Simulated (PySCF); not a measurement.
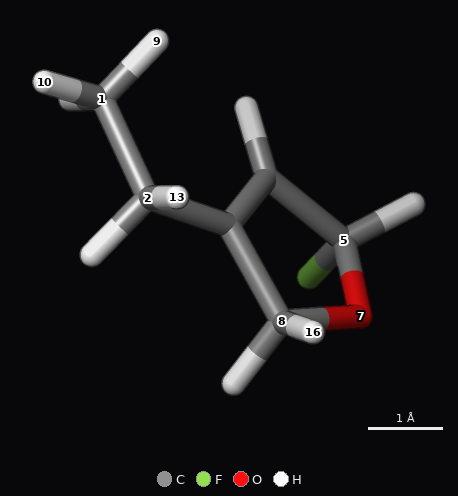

**Figure 1.** The input geometry (stick view, seen at a tilt; atoms are numbered from 1 in the order of the input). Bond lengths as drawn: C–C 1.33 to 1.52 Å, C–F 1.40 Å, C–H 1.07 to 1.10 Å and C–O 1.38 to 1.42 Å.

**NMR shielding calculation, with input and output: C$_{6}$H$_{9}$FO**

The run: NMR shielding calculation of C$_{6}$H$_{9}$FO. Method and program: GIAO PBE0/pcSseg-1 NMR shielding, non-relativistic, gas phase (PySCF 2.14.0).

The geometry comes from this level: GFN2-xTB. Figures and captions count atoms from 1; the log counts them from 0 in places.

Input:
```
{"job": {"kind": "nmr", "xc": "PBE0", "basis": "pcSseg-1"}, "charge": 0, "multiplicity": 1}
C      2.282709     0.510572     0.303925
C      1.360326    -0.516846    -0.339239
C     -0.084839    -0.198453    -0.172487
C     -0.680053     0.828819     0.420521
C     -2.165533     0.631573     0.344066
F     -2.646219     0.279876     1.612991
O     -2.372241    -0.404720    -0.538116
C     -1.149562    -1.108823    -0.727066
H      2.116660     1.494102    -0.127739
H      3.321549     0.233903     0.142728
H      2.102653     0.565628     1.374169
H      1.547137    -1.504469     0.092875
H      1.576653    -0.592174    -1.409371
H     -0.247518     1.657265     0.944053
H     -2.763387     1.506975     0.059092
H     -1.034223    -1.303296    -1.797375
H     -1.171109    -2.067904    -0.192937
```

The first line tells a small driver script what to run in PySCF; the rest is the geometry in Å.

Launched with:
```bash
OMP_NUM_THREADS=1 python <driver script> task.json out
```

What the program printed:
```
coarse grid: 14272 points
cycle   1  E = -408.4344957618  dE =  1.171e+00  |g| = 7.378e-01  |ddm| = 3.680e+00
cycle   2  E = -408.3646055780  dE =  6.989e-02  |g| = 1.010e+00  |ddm| = 1.196e+00
cycle   3  E = -408.5342990973  dE = -1.697e-01  |g| = 7.458e-02  |ddm| = 6.969e-01
cycle   4  E = -408.5352342415  dE = -9.351e-04  |g| = 3.460e-02  |ddm| = 8.920e-02
cycle   5  E = -408.5355181335  dE = -2.839e-04  |g| = 6.079e-03  |ddm| = 4.016e-02
cycle   6  E = -408.5355240694  dE = -5.936e-06  |g| = 3.399e-03  |ddm| = 7.933e-03
cycle   7  E = -408.5355264948  dE = -2.425e-06  |g| = 5.776e-04  |ddm| = 2.909e-03
final grid: 138408 points
cycle   8  E = -408.6023447552  dE = -4.444e-05  |g| = 1.146e-02  |ddm| = 3.384e-02
cycle   9  E = -408.6023245930  dE =  2.016e-05  |g| = 1.578e-02  |ddm| = 1.945e-02
cycle  10  E = -408.6023710438  dE = -4.645e-05  |g| = 1.332e-03  |ddm| = 1.146e-02
cycle  11  E = -408.6023714052  dE = -3.615e-07  |g| = 2.322e-04  |ddm| = 1.220e-03
cycle  12  E = -408.6023714131  dE = -7.842e-09  |g| = 1.190e-04  |ddm| = 2.292e-04
cycle  13  E = -408.6023714151  dE = -2.000e-09  |g| = 2.655e-05  |ddm| = 8.474e-05
cycle  14  E = -408.6023714152  dE = -1.160e-10  |g| = 6.917e-06  |ddm| = 2.580e-05
```

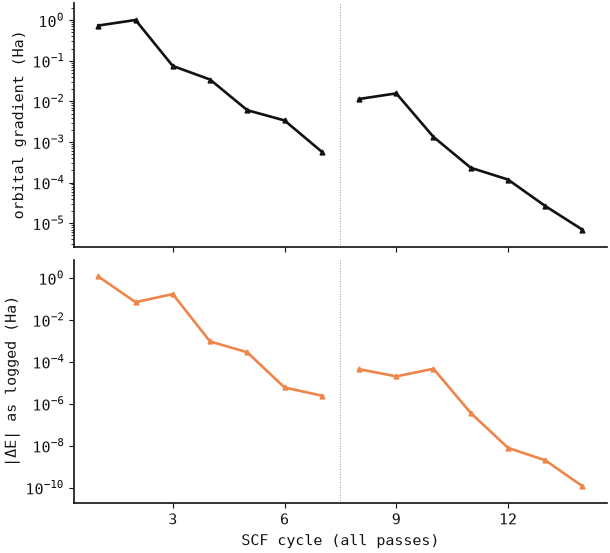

**Figure 2.** Convergence of the self-consistent field: orbital gradient and size of the energy change against the SCF cycle. The dotted line marks the change from a coarse to the final integration grid. The first 7 cycles use a coarse grid, the final grid takes over at cycle 8, and the field converges after 14 cycles in all.

```
converged SCF energy = -408.6023714152

GIAO shielding tensors (ppm)
atom      isotropic    diamagn.    paramagn.     s11        s22        s33       span
  0 C      174.144     247.480     -73.336    166.403    170.307    185.722     19.319
  1 C      162.946     246.026     -83.080    151.629    164.808    172.401     20.773
  2 C       26.909     263.299    -236.390    -80.723     29.342    132.109    212.831
  3 C       60.851     253.104    -192.254    -36.628     75.824    143.356    179.984
  4 C       64.530     243.326    -178.796     37.324     70.150     86.115     48.791
  5 F      292.973     473.248    -180.275    203.816    320.011    355.091    151.275
  6 O      230.032     396.879    -166.847    170.961    222.782    296.353    125.392
  7 C      104.029     246.721    -142.691     62.599     97.861    151.628     89.028
  8 H       30.403      30.603      -0.199     26.315     28.771     36.125      9.810
  9 H       30.359      27.689       2.670     25.522     27.809     37.747     12.225
 10 H       30.331      30.558      -0.226     26.272     28.694     36.029      9.757
 11 H       29.597      30.203      -0.606     24.486     29.001     35.304     10.817
 12 H       29.569      30.150      -0.581     24.264     29.013     35.432     11.168
 13 H       25.933      34.147      -8.215     23.804     24.679     29.315      5.511
 14 H       25.044      27.876      -2.832     21.673     24.397     29.062      7.389
 15 H       27.028      29.614      -2.585     22.665     27.104     31.316      8.652
 16 H       26.697      29.450      -2.753     22.626     26.699     30.767      8.142
```

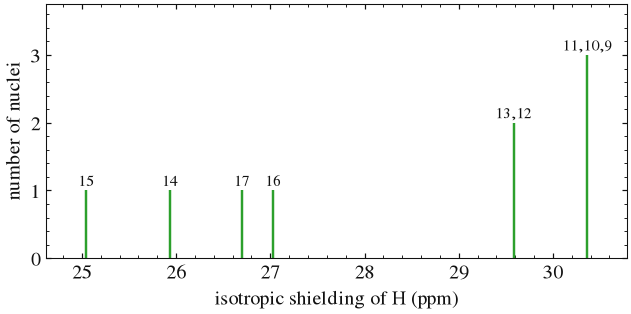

**Figure 3.** Isotropic shieldings of the hydrogen nuclei in this fixed geometry, labelled by atom number; shielding grows to the right, so chemical shift grows to the left. The least shielded is H15 (25.0 ppm), the most shielded H9 (30.4 ppm).

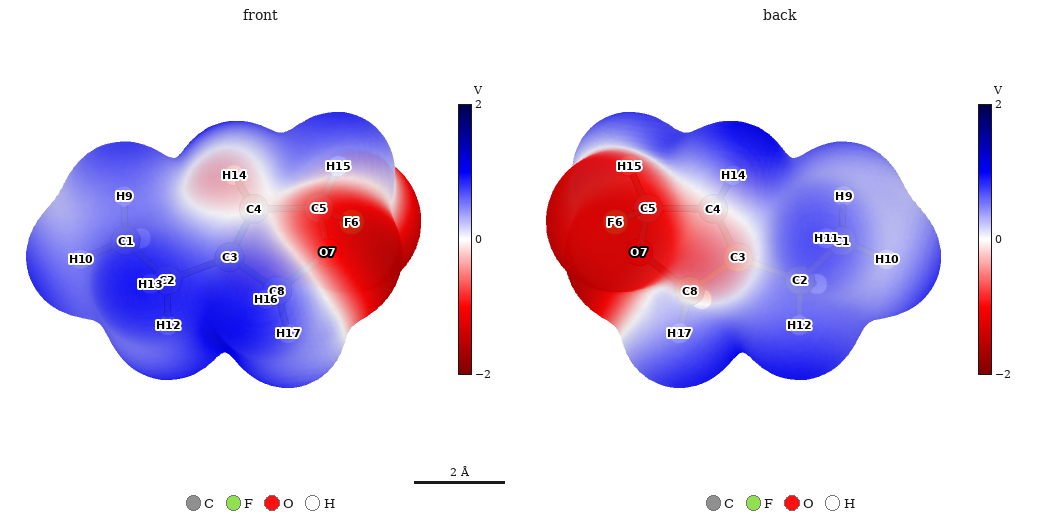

**Figure 4.** The electrostatic potential painted on the density surface at 0.002 e/bohr³, seen at a tilt and from behind; red is negative and blue positive.

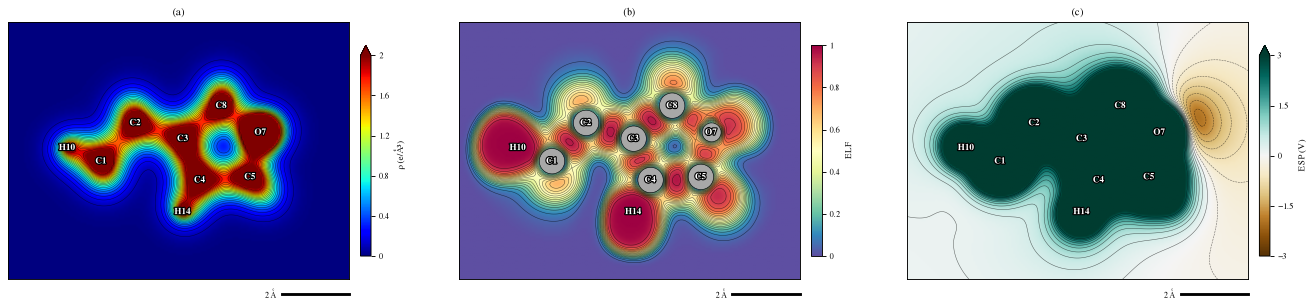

**Figure 5.** (a) total electron density; (b) ELF; (c) electrostatic potential on the plane of atoms C3, C4 and H14. Grey discs, where drawn, cover atomic cores. Atoms in the plane: C, O and H. C–C (1.33 Å): ρ is about 2.3 e/Å³ halfway; the ELF peaks at about 0.90 between the atoms (a multiple bond by its length, whose ELF region spreads away from the axis). C–H (1.07 Å): ρ at the midpoint is about 2 e/Å³; the ELF climbs to about 1 towards the hydrogen, as it does in any bond to H; a covalent bond by its length. C–O (1.42 Å): ρ is about 2 e/Å³ halfway, with its minimum of 1.8 e/Å³ about 0.5 Å from C; the ELF peaks at about 0.90 between the atoms (a shared but strongly polarised pair).

Key numbers:

```json
{"quantity": "outcome", "value": "converged"}
{"quantity": "total energy", "value": "−408.602371 hartree"}
{"quantity": "HOMO", "value": "−7.67 eV"}
{"quantity": "LUMO", "value": "−0.05 eV"}
{"quantity": "dipole moment", "value": "3.43 D"}
{"quantity": "isotropic shielding, C", "value": "26.9 to 174.1 ppm"}
{"quantity": "isotropic shielding, F", "value": "293.0 ppm"}
{"quantity": "isotropic shielding, O", "value": "230.0 ppm"}
{"quantity": "isotropic shielding, H", "value": "25.0 to 30.4 ppm"}
{"quantity": "hardware", "value": "1 CPU thread, shared host"}
{"quantity": "wall time", "value": "28 s"}
{"quantity": "peak memory", "value": "0.81 GiB"}
```

Hardware used: one thread of Arm Neoverse V2. The machine was shared with other jobs.
